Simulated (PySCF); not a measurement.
# Run report: C$_{3}$H$_{4}$F$_{2}$, spin–spin coupling calculation

- system: C$_{3}$H$_{4}$F$_{2}$, SMILES C=C(F)CF
- method: PBE0/6-31G indirect spin-spin coupling, non-relativistic, gas phase (PySCF 2.14.0)

The geometry comes from this level: GFN2-xTB. It belongs to a series of runs on one base structure; here: PBE0/6-31G; guess vsap.

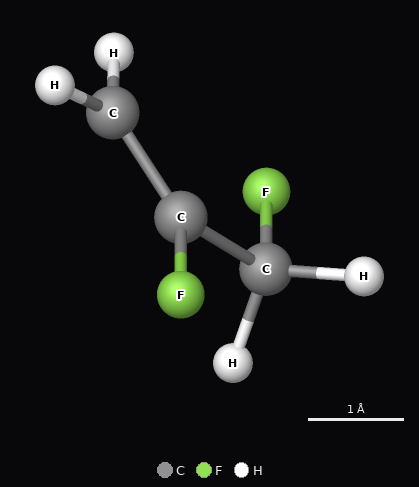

*The structure as given in the input (ball-and-stick view, seen at an oblique angle).*

Bond lengths as drawn: C–C 1.32 to 1.50 Å, C–F 1.35 to 1.37 Å and C–H 1.07 to 1.10 Å.

### Input
```
{"job": {"kind": "j", "xc": "PBE0", "basis": "6-31G", "scf": {"guess": "vsap"}}, "charge": 0, "multiplicity": 1}
C      1.347654    -0.182030     0.371320
C      0.310309     0.357498    -0.233430
F      0.456292     1.422875    -1.054833
C     -1.128555    -0.057274    -0.148780
F     -1.281351    -1.132121     0.678833
H      1.214363    -1.027103     1.019311
H      2.339281     0.206581     0.231067
H     -1.503858    -0.343845    -1.139374
H     -1.740574     0.761414     0.250706
```

The first line tells a small driver script what to run in PySCF; the rest is the geometry in Å.

Hardware: 1 CPU thread, shared host.

Launch command:
```bash
OMP_NUM_THREADS=1 python <driver script> task.json out
```

### Log
```
final grid: 78320 points
cycle   1  E = -315.5671999591  dE = -1.074e-01  |g| = 1.165e+00  |ddm| = 2.761e+00
cycle   2  E = -315.5064168093  dE =  6.078e-02  |g| = 1.371e+00  |ddm| = 2.603e+00
cycle   3  E = -315.9453964472  dE = -4.390e-01  |g| = 3.101e-01  |ddm| = 1.359e+00
cycle   4  E = -315.9624436367  dE = -1.705e-02  |g| = 4.824e-02  |ddm| = 2.647e-01
cycle   5  E = -315.9627457048  dE = -3.021e-04  |g| = 3.328e-02  |ddm| = 6.967e-02
cycle   6  E = -315.9630074660  dE = -2.618e-04  |g| = 1.525e-03  |ddm| = 3.158e-02
cycle   7  E = -315.9630079556  dE = -4.897e-07  |g| = 8.936e-04  |ddm| = 2.767e-03
cycle   8  E = -315.9630081433  dE = -1.877e-07  |g| = 1.512e-04  |ddm| = 8.349e-04
cycle   9  E = -315.9630081463  dE = -2.995e-09  |g| = 7.231e-05  |ddm| = 1.671e-04
cycle  10  E = -315.9630081474  dE = -1.064e-09  |g| = 3.537e-06  |ddm| = 7.564e-05
cycle  11  E = -315.9630081474  dE = -3.638e-12  |g| = 3.832e-07  |ddm| = 7.431e-06
converged SCF energy = -315.9630081474

Indirect spin-spin couplings (Hz)
  i      j    bonds     total        FC       PSO       DSO        SD
  0 C    1 C    1    102.401   105.863    -7.603     0.249     3.892
  0 C    2 F    2     23.527    34.102   -20.190    -0.235     9.850
  0 C    3 C    2      0.276     0.525    -0.202    -0.036    -0.012
  0 C    4 F    3      0.528     1.748    -1.156     0.012    -0.077
  0 C    5 H    1    171.461   169.920     0.494     0.831     0.215
  0 C    6 H    1    172.101   170.542     0.558     0.803     0.198
  0 C    7 H    3      7.366     7.686     0.149    -0.407    -0.062
  0 C    8 H    3      7.357     7.676     0.149    -0.407    -0.062
  1 C    2 F    1   -282.357  -282.046    -3.279     1.132     1.835
  1 C    3 C    1     69.262    69.370    -1.133     0.318     0.708
  1 C    4 F    2     25.132    29.635    -4.335     0.120    -0.288
  1 C    5 H    2      0.120     1.972    -1.404    -0.263    -0.185
  1 C    6 H    2    -12.736   -10.855    -1.419    -0.336    -0.125
  1 C    7 H    2    -10.143   -10.375     0.024     0.064     0.144
  1 C    8 H    2    -10.134   -10.366     0.024     0.064     0.144
  2 F    3 C    2     35.571    40.560    -4.398     0.070    -0.662
  2 F    4 F    3    -28.140   -16.983   -27.132    -1.337    17.312
  2 F    5 H    3     26.332    32.205    -3.838    -2.212     0.177
  2 F    6 H    3      4.977    10.780    -4.676    -0.218    -0.910
  2 F    7 H    3     -6.898    -7.167     0.728    -0.056    -0.402
  2 F    8 H    3     -6.871    -7.140     0.727    -0.055    -0.403
  3 C    4 F    1   -230.874  -278.029    27.518     0.987    18.651
  3 C    5 H    3      2.580     2.675    -0.031    -0.052    -0.012
  3 C    6 H    3      5.385     5.699     0.104    -0.474     0.056
  3 C    7 H    1    168.254   167.049     0.055     1.149     0.001
  3 C    8 H    1    168.269   167.064     0.055     1.148     0.001
  4 F    5 H    4      5.402     5.589    -1.336     1.067     0.082
  4 F    6 H    4      4.086     5.051     0.575    -1.417    -0.123
  4 F    7 H    2     55.799    50.050    10.217    -0.868    -3.600
  4 F    8 H    2     55.736    49.972    10.228    -0.871    -3.593
  5 H    6 H    2    -11.711   -10.174     1.549    -3.335     0.248
  5 H    7 H    4     -4.378    -3.397     0.442    -1.388    -0.035
  5 H    8 H    4     -4.374    -3.392     0.443    -1.390    -0.035
  6 H    7 H    4     -4.484    -3.364     0.594    -1.760     0.046
  6 H    8 H    4     -4.481    -3.361     0.594    -1.761     0.046
  7 H    8 H    2    -20.026   -19.744     1.049    -1.879     0.548
```

### Results in brief

```csv
quantity,value
outcome,converged
total energy,−315.963008 hartree
HOMO,−7.58 eV
LUMO,0.55 eV
dipole moment,0.30 D
wall time,5.7 s
peak memory,0.42 GiB
```

### Notes

Settings chosen away from the usual ones: PBE0/6-31G; guess vsap.

Hardware used: one thread of Arm Neoverse V1. The machine was shared with other jobs.
